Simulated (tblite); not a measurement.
# GFN2-xTB run of C3H4Br (SMILES Br[C]1CC1)

Aim: the vertical ionisation energy of C3H4Br at GFN2-xTB, from 2 runs. 

The calculation is run with tblite 0.8.0.

18 further runs of the same task are left out: 18 set aside as unsound or not needed.

## (1) Starting point

C3H4Br: 8 atoms, total charge 0, spin state doublet. As SMILES, `Br[C]1CC1`. Geometry: relaxed at GFN2-xTB.

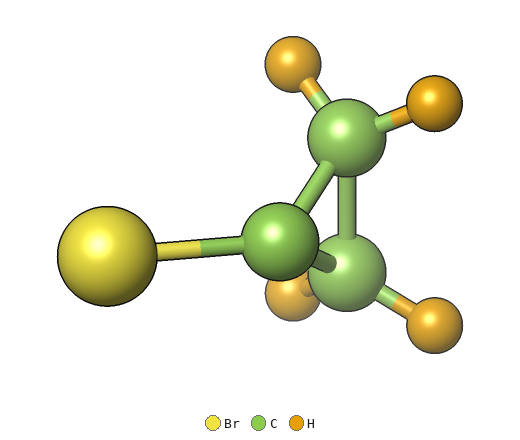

The structure, seen from a chosen angle (bromine yellow, carbon green, hydrogen amber).

## (2) Energy and forces at GFN2-xTB

The input, start.xyz:

```xyz
8

Br    -1.921480     1.347500    -0.972100
C     -0.785960     0.460690     0.207290
C      0.681660     0.445000     0.227260
C     -0.119830    -0.836160     0.036630
H      1.181060     0.580330     1.176900
H      1.235400     0.859110    -0.606660
H     -0.128370    -1.322030    -0.931600
H     -0.142470    -1.534440     0.862290
```

The input, script.py:

```python
import json
import numpy as np
from ase.io import read
from tblite.ase import TBLite
from ase.units import Debye

mol = read("start.xyz")
start = mol.get_positions()

mol.calc = TBLite(
    method="GFN2-xTB",
    multiplicity=2,
    accuracy=0.1,
    spin_polarization=1.0,
    verbosity=0,
)
print(f"E: {mol.get_potential_energy():.6f} eV")
print(f"Dipole: {np.linalg.norm(mol.get_dipole_moment()) / Debye:.4f} D")
for a, q in zip(mol, mol.get_charges()):
    print(f"{a.symbol}{a.index + 1} {q:+.4f}")
print("Forces (eV/angstrom):")
for a, F in zip(mol, mol.get_forces()):
    print(f"{a.symbol:<2} {F[0]:11.6f} {F[1]:11.6f} {F[2]:11.6f}")
json.dump(dict(energy=mol.get_potential_energy(), forces=mol.get_forces().tolist(), dipole=mol.get_dipole_moment().tolist(), charges=mol.get_charges().tolist(),
               symbols=mol.get_chemical_symbols(), start=start.tolist(), final=mol.positions.tolist()), open("results.json", "w"))
```

The run is started by

```console
$ python script.py
```

The program printed:

```text
E: -338.419156 eV
Dipole: 2.6851 D
Br1 -0.1231
C2 +0.0308
C3 -0.0594
C4 -0.0593
H5 +0.0548
H6 +0.0507
H7 +0.0506
H8 +0.0549
Forces (eV/angstrom):
Br   -0.050265    0.032766   -0.015541
C    -0.017061    0.013683   -0.017052
C     0.045742   -0.044428    0.017813
C     0.058605   -0.024763    0.015050
H    -0.007655    0.010119   -0.003438
H    -0.018812   -0.013214    0.002415
H    -0.000772    0.019301    0.009842
H    -0.009783    0.006537   -0.009089
```

Run time: 1.8 s. Hardware: 1 thread of Intel Xeon at 2.50GHz (Skylake/Cascade Lake), shared host.

## (3) The singlet cation

The input, run.py:

```python
import json
import numpy as np
from tblite.interface import Calculator

symbols = ["Br", "C", "C", "C", "H", "H", "H", "H"]
numbers = np.array([35, 6, 6, 6, 1, 1, 1, 1])
positions = np.array([  # bohr
    [-3.631071, 2.546406, -1.837003],
    [-1.485249, 0.870578, 0.391721],
    [1.288151, 0.840928, 0.429459],
    [-0.226446, -1.580113, 0.069221],
    [2.231880, 1.096665, 2.224019],
    [2.334568, 1.623483, -1.146421],
    [-0.242584, -2.498275, -1.760469],
    [-0.269229, -2.899671, 1.629492],
])

calculator = Calculator("GFN2-xTB", numbers, positions, charge=1, uhf=0)
calculator.set("verbosity", 0)
calculator.set("accuracy", 0.1)
calculator.add("spin-polarization", 1.0)
res = calculator.singlepoint()

print(f"Total energy: {res.get('energy') * 627.5095:.8f} kcal/mol")
eps = np.atleast_2d(res.get("orbital-energies")) * 27.211386
occ = np.atleast_2d(res.get("orbital-occupations"))
filled = occ.sum(axis=0) if eps.shape[0] == 1 else occ[0]
homo = np.nonzero(filled > 0.5)[0].max()
print("  MO   occupation   energy/eV")
for i in range(max(0, homo - 4), min(eps.shape[1], homo + 5)):
    print(f"{i + 1:4d} {filled[i]:10.4f} {eps[0, i]:12.4f}")
mu = res.get("dipole") * 2.541746
print(f"dipole: {np.linalg.norm(mu):.4f} D, components " + " ".join(f"{c:.4f}" for c in mu))
q = res.get("charges")
g = res.get("gradient")
print("atom     charge      dE/dx        dE/dy        dE/dz   (Eh/bohr)")
for i, s in enumerate(symbols):
    print(f"{s:<2}{i + 1:<3} {q[i]:9.4f} {g[i, 0]:12.7f} {g[i, 1]:12.7f} {g[i, 2]:12.7f}")
print(f"gradient norm {np.linalg.norm(g):.6f} Eh/bohr")
out = {k: np.asarray(res.get(k)).tolist() for k in ("energy", "gradient", "charges", "dipole", "orbital-energies", "orbital-occupations")}
out.update(symbols=symbols, positions=(positions * 0.529177210903).tolist())
json.dump(out, open("results.json", "w"))
```

The run is started by

```console
$ python run.py
```

The program printed:

```text
Total energy: -7501.24820377 kcal/mol
  MO   occupation   energy/eV
   7     1.0000     -19.6546
   8     1.0000     -18.8799
   9     1.0000     -18.8101
  10     1.0000     -18.6145
  11     1.0000     -17.7665
  12     0.0000     -16.4936
  13     0.0000     -11.9072
  14     0.0000      -8.9849
  15     0.0000      -5.7613
dipole: 2.6945 D, components -2.1879 1.4579 -0.5896
atom     charge      dE/dx        dE/dy        dE/dz   (Eh/bohr)
Br1      0.2264   -0.0050342    0.0071491   -0.0266513
C 2      0.1846   -0.0233762    0.0051105    0.0636232
C 3     -0.0561    0.0125217   -0.0066560   -0.0164014
C 4     -0.0560    0.0136047   -0.0048524   -0.0160421
H 5      0.1809   -0.0039307    0.0014610   -0.0018471
H 6      0.1697    0.0011858   -0.0080072   -0.0013609
H 7      0.1697    0.0078648    0.0025963    0.0001783
H 8      0.1809   -0.0028358    0.0031988   -0.0014988
gradient norm 0.080752 Eh/bohr
```

Run time: 0.29 s. Hardware: 1 thread of Intel Xeon at 2.50GHz (Skylake/Cascade Lake), shared host.

## (4) What came out

At GFN2-xTB:

```
                                          quantity         value
                      doublet C3H4Br: total energy  -12.43667 Eh
                     doublet C3H4Br: dipole moment        2.69 D
          doublet C3H4Br: largest force on an atom    0.066 eV/Å
                      singlet cation: total energy  -11.95400 Eh
                       singlet cation: HOMO energy     -17.77 eV
                       singlet cation: LUMO energy     -16.49 eV
                     singlet cation: HOMO–LUMO gap       1.27 eV
          singlet cation: largest force on an atom    3.495 eV/Å
vertical ionisation energy (to the singlet cation)     13.134 eV
```

The vertical ionisation energy comes to 13.13 eV (303 kcal/mol). Only the singlet of the ionised species was computed; a triplet could lie lower. xTB total energies overstate such differences by several eV unless an empirical shift is taken off; none is applied here.
